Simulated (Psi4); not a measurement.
**CH₅FSSn: single-point calculation**

- system: CH₅FSSn, SMILES [CH3][SnH]([F])[SH]
- method: B3LYP/def2-SVP, RKS, core potentials def2 (Psi4 1.11)

The geometry comes from this level: PBE0-D4/def2-TZVP.

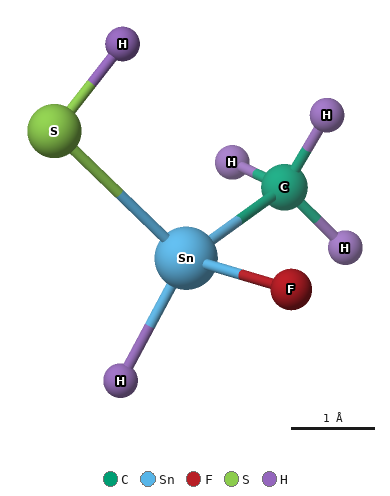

Fig. 1: The input geometry (ball-and-stick view, seen at a tilt). Sticks mark near contacts. Bond lengths as drawn: C–H 1.09 Å, C–Sn 2.12 Å, F–Sn 1.93 Å, H–S 1.34 Å, H–Sn 1.70 Å and S–Sn 2.39 Å.

Input file (job.py)
```python
import psi4

psi4.set_memory('1600 MB')
psi4.set_num_threads(1)
psi4.set_output_file('run.log', False)

molecule = psi4.geometry("""
0 1
C     -0.089600     0.676900    -1.164400
Sn     0.418000    -0.751300     0.319200
F      2.071800    -0.078700     1.050300
S     -1.161400    -0.817600     2.108400
H     -1.046800     0.420100    -1.617600
H     -0.157800     1.658300    -0.695900
H      0.687400     0.695100    -1.928400
H      0.765200    -2.352900    -0.138400
H     -1.398400     0.503700     2.049800
symmetry c1
""")

psi4.set_options({
    'basis': 'def2-SVP',
    'scf_type': 'df',
})

e = psi4.energy("b3lyp")
print('E =', round(e, 9))
```

Run on 1 thread of Intel Xeon @ 2.90GHz (Ice Lake), 64 GiB of memory available, shared host.

Run as:
```bash
python job.py
```

Output
```
gio,

    h
    h
    h

    -----------------------------------------------------------------------

    Memory:     1.5 GiB
    Threads:    1
                ecpint, einsums, f̶o̶r̶t̶e̶, gauxc, gcp, g̶d̶m̶a̶, geometric, g̶p̶u̶_̶d̶f̶c̶c̶,
                i̶n̶t̶e̶g̶r̶a̶t̶o̶r̶x̶x̶, i̶p̶i̶, libefp, m̶d̶i̶, m̶p̶2̶d̶, m̶r̶c̶c̶, ooo,
                o̶p̶e̶n̶f̶e̶r̶m̶i̶o̶n̶p̶s̶i̶4̶, pcmsolver, p̶s̶i̶4̶f̶o̶c̶k̶c̶i̶, p̶s̶i̶x̶a̶s̶,
                p̶y̶e̶i̶n̶s̶u̶m̶s̶, r̶e̶s̶p̶, s̶i̶m̶i̶n̶t̶, s̶n̶s̶m̶p̶2̶,
                v̶2̶r̶d̶m̶_̶c̶a̶s̶s̶c̶f̶

   => Loading Basis Set <=

    Name: DEF2-SVP
    Role: ORBITAL
    Keyword: BASIS

    !!!  WARNING: ECP capability is in beta. Please check occupations closely.  !!!

         ---------------------------------------------------------
                                   SCF
                              RKS Reference
                        1 Threads,   1525 MiB Core
         ---------------------------------------------------------

  ==> Geometry <==

    Molecular point group: c1
    Full point group: C1

    Geometry (in Angstrom), charge = 0, multiplicity = 1:

       Center              X                  Y                   Z               Mass
    ------------   -----------------  -----------------  -----------------  -----------------
         C           -0.356283871231     1.255169861052    -1.746136663542    12.000000000000
         SN           0.151316128769    -0.173030138948    -0.262536663542   119.902201630000
         F            1.805116128769     0.499569861052     0.468563336458    18.998403162730
         S           -1.428083871231    -0.239330138948     1.526663336458    31.972071174400
         H           -1.313483871231     0.998369861052    -2.199336663542     1.007825032230
         H           -0.424483871231     2.236569861052    -1.277636663542     1.007825032230
         H            0.420716128769     1.273369861052    -2.510136663542     1.007825032230
         H            0.498516128769    -1.774630138948    -0.720136663542     1.007825032230
         H           -1.665083871231     1.081969861052     1.468063336458     1.007825032230

  Running in c1 symmetry.

  Rotational constants: A =      0.14071  B =      0.07405  C =      0.05894 [cm^-1]
  Rotational constants: A =   4218.34359  B =   2219.93462  C =   1767.06867 [MHz]
  Nuclear repulsion =  268.066290363132566

  Charge       = 0
  Multiplicity = 1
  Electrons    = 58
  Nalpha       = 29
  Nbeta        = 29

  ==> Algorithm <==

  SCF Algorithm Type is DF.
  DIIS enabled.
  MOM disabled.
  Fractional occupation disabled.
  Guess Type is SAD.
  Energy threshold   = 1.00e-06
  Density threshold  = 1.00e-06
  Integral threshold = 1.00e-12

  ==> Primary Basis <==

  Basis Set: DEF2-SVP
    Blend: DEF2-SVP
    Number of shells: 45
    Number of basis functions: 97
    Number of Cartesian functions: 102
    Spherical Harmonics?: true
    Max angular momentum: 2

  Core potential: DEF2-SVP
    Number of shells: 4
    Number of ECP primitives: 18
    Number of ECP core electrons: 28
    Max angular momentum: 3

  ==> DFT Potential <==

   => LibXC <=

    Version 7.1.2

   => Composite Functional: B3LYP <=

    B3LYP Hyb-GGA Exchange-Correlation Functional

    Deriv               =              1
    GGA                 =           TRUE
    Meta                =          FALSE

    Exchange Hybrid     =           TRUE
    MP2 Hybrid          =          FALSE

   => Exchange Functionals <=

    0.0800   Slater exchange
    0.7200         Becke 88

   => Exact (HF) Exchange <=

    0.2000               HF

   => Correlation Functionals <=

    0.1900   Vosko, Wilk & Nusair (VWN5_RPA)
    0.8100   Lee, Yang & Parr

   => LibXC Density Thresholds  <==

    XC_HYB_GGA_XC_B3LYP:  1.00E-15

   => Molecular Quadrature <=

    Radial Scheme          =       TREUTLER
    Pruning Scheme         =           NONE
    Nuclear Scheme         =       TREUTLER

    Blocking Scheme        =         OCTREE
    BS radius alpha        =              1
    Pruning alpha          =              1
    Radial Points          =             75
    Spherical Points       =            302
    Total Points           =         194138
    Total Blocks           =           1510
    Max Points             =            256
    Max Functions          =             95
    Weights Tolerance      =       1.00E-15

   => Loading Basis Set <=

    Name: (DEF2-SVP AUX)
    Role: JKFIT
    Keyword: DF_BASIS_SCF

  ==> Integral Setup <==

  DFHelper Memory: AOs need 0.045 GiB; user supplied 0.724 GiB.
  SCF_SUBTYPE=INCORE selected. In-core MEM_DF algorithm will be used.
  Using in-core AOs.

  ==> MemDFJK: Density-Fitted J/K Matrices <==

    J tasked:                   Yes
    K tasked:                   Yes
    wK tasked:                   No
    Memory [MiB]:               741
    Algorithm:                 Core
    Schwarz Cutoff:           1E-12
    Mask sparsity (%):       3.1034
    Fitting Condition:        1E-10

   => Auxiliary Basis Set <=

  Basis Set: (DEF2-SVP AUX)
    Blend: DEF2-UNIVERSAL-JKFIT
    Number of shells: 164
    Number of basis functions: 588
    Number of Cartesian functions: 746
    Spherical Harmonics?: true
    Max angular momentum: 5

  Cached 100.0% of DFT collocation blocks in 0.394 [GiB].

  Minimum eigenvalue in the overlap matrix is 1.3169653131E-02.
  Reciprocal condition number of the overlap matrix is 2.5271107128E-03.
    Using symmetric orthogonalization.

  ==> Pre-Iterations <==

  SCF Guess: Superposition of Atomic Densities via on-the-fly atomic UHF (no occupation information).

   -------------------------
    Irrep   Nso     Nmo
   -------------------------
     A         97      97
   -------------------------
    Total      97      97
   -------------------------

  ==> Iterations <==

                           Total Energy        Delta E     RMS |[F,P]|

   @DF-RKS iter SAD:  -751.63521565659937   -7.51635e+02   0.00000e+00
   @DF-RKS iter   1:  -752.99162405618040   -1.35641e+00   8.75362e-03 ADIIS/DIIS
   @DF-RKS iter   2:  -752.69944144892168    2.92183e-01   1.16706e-02 ADIIS/DIIS
   @DF-RKS iter   3:  -753.32876455007101   -6.29323e-01   2.03652e-03 ADIIS/DIIS
   @DF-RKS iter   4:  -753.34275385145384   -1.39893e-02   7.85306e-04 ADIIS/DIIS
   @DF-RKS iter   5:  -753.34502187149269   -2.26802e-03   2.21913e-04 ADIIS/DIIS
   @DF-RKS iter   6:  -753.34527029254946   -2.48421e-04   4.17814e-05 DIIS
   @DF-RKS iter   7:  -753.34528012301212   -9.83046e-06   1.02932e-05 DIIS
   @DF-RKS iter   8:  -753.34528071346062   -5.90449e-07   3.40360e-06 DIIS
   @DF-RKS iter   9:  -753.34528078717540   -7.37148e-08   3.01763e-07 DIIS
  Energy and wave function converged.

  ==> Post-Iterations <==

   Electrons on quadrature grid:
      Ntotal   =   58.0000233498 ; deviation = 2.335e-05

    Orbital Energies [Eh]
    ---------------------

    Doubly Occupied:

       1A    -88.844183     2A    -24.619363     3A    -10.206902
       4A     -7.939732     5A     -5.907907     6A     -5.905338
       7A     -5.899445     8A     -5.126393     9A     -3.469238
      10A     -3.468199    11A     -3.465424    12A     -1.110716
      13A     -1.054456    14A     -1.052050    15A     -1.049396
      16A     -1.048450    17A     -1.019607    18A     -0.728203
      19A     -0.704187    20A     -0.507906    21A     -0.433565
      22A     -0.431762    23A     -0.409647    24A     -0.376995
      25A     -0.372361    26A     -0.363872    27A     -0.322182
      28A     -0.305292    29A     -0.264541

    Virtual:

      30A     -0.020915    31A      0.003102    32A      0.017567
      33A      0.030049    34A      0.061808    35A      0.102964
      36A      0.112822    37A      0.121805    38A      0.184168
      39A      0.226258    40A      0.247904    41A      0.268952
      42A      0.306978    43A      0.340739    44A      0.364335
      45A      0.431097    46A      0.461786    47A      0.472196
      48A      0.509641    49A      0.525876    50A      0.556100
      51A      0.601920    52A      0.639373    53A      0.647043
      54A      0.651146    55A      0.665510    56A      0.677351
      57A      0.717299    58A      0.746172    59A      0.778027
      60A      0.798081    61A      0.817677    62A      0.864062
      63A      1.031269    64A      1.068750    65A      1.190465
      66A      1.225391    67A      1.280305    68A      1.309784
      69A      1.332393    70A      1.503314    71A      1.522565
      72A      1.535622    73A      1.551808    74A      1.587338
      75A      1.697306    76A      1.724292    77A      1.739666
      78A      1.753213    79A      1.868101    80A      1.941819
      81A      1.948136    82A      2.169670    83A      2.188656
      84A      2.409219    85A      2.410087    86A      2.678309
      87A      2.886550    88A      2.888573    89A      3.132460
      90A      3.133870    91A      3.147495    92A      3.153962
      93A      3.246046    94A     14.987362    95A     15.209612
      96A     15.323818    97A     51.769390

    Final Occupation by Irrep:
              A
    DOCC [    29 ]
    NA   [    29 ]
    NB   [    29 ]

  @DF-RKS Final Energy:  -753.34528078717540

   => Energetics <=

    Nuclear Repulsion Energy =            268.0662903631325662
    One-Electron Energy =               -1654.5946623496902248
    Two-Electron Energy =                 683.0043567149141381
    DFT Exchange-Correlation Energy =     -49.8212655155318487
    Empirical Dispersion Energy =           0.0000000000000000
    VV10 Nonlocal Energy =                  0.0000000000000000
    Total Energy =                       -753.3452807871753976

Computation Completed

Properties will be evaluated at   0.000000,   0.000000,   0.000000 [a0]

Properties computed using the SCF density matrix

 Multipole Moments:

 ------------------------------------------------------------------------------------
     Multipole            Electronic (a.u.)      Nuclear  (a.u.)        Total (a.u.)
 ------------------------------------------------------------------------------------

 L = 1.  Multiply by 2.5417464519 to convert [e a0] to [Debye]
 Dipole X            :         14.1911314          -14.9210215           -0.7298901
 Dipole Y            :        -15.2816624           15.5087025            0.2270401
 Dipole Z            :        -14.5126012           13.5150822           -0.9975190
 Magnitude           :                                                    1.2567143

 ------------------------------------------------------------------------------------

	total time  =          7 seconds =       0.12 minutes
```

Standard output
```
E = -753.345280787
```

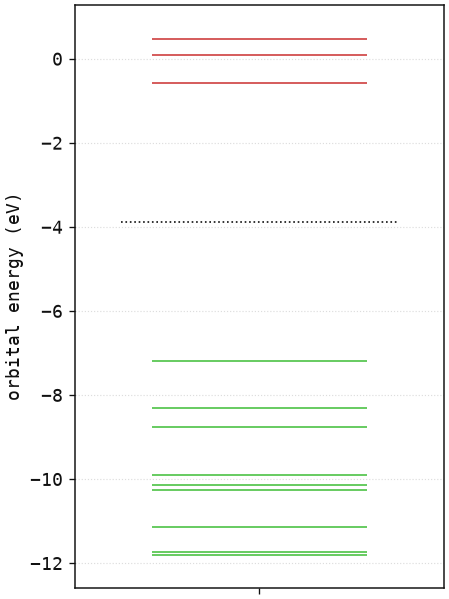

Fig. 2: Orbital energies near the frontier; the dotted line parts filled from empty levels, and levels within 0.02 eV of each other stand side by side. Highest filled −7.20 eV, lowest empty −0.57 eV, 6.63 eV apart.

Key numbers

```json
{"quantity": "outcome", "value": "converged"}
{"quantity": "total energy", "value": "−753.345281 hartree"}
{"quantity": "basis functions", "value": "97"}
{"quantity": "HOMO", "value": "−7.20 eV"}
{"quantity": "LUMO", "value": "−0.57 eV"}
{"quantity": "dipole moment", "value": "3.19 D"}
{"quantity": "wall time", "value": "9.3 s"}
{"quantity": "peak memory", "value": "0.67 GiB"}
```
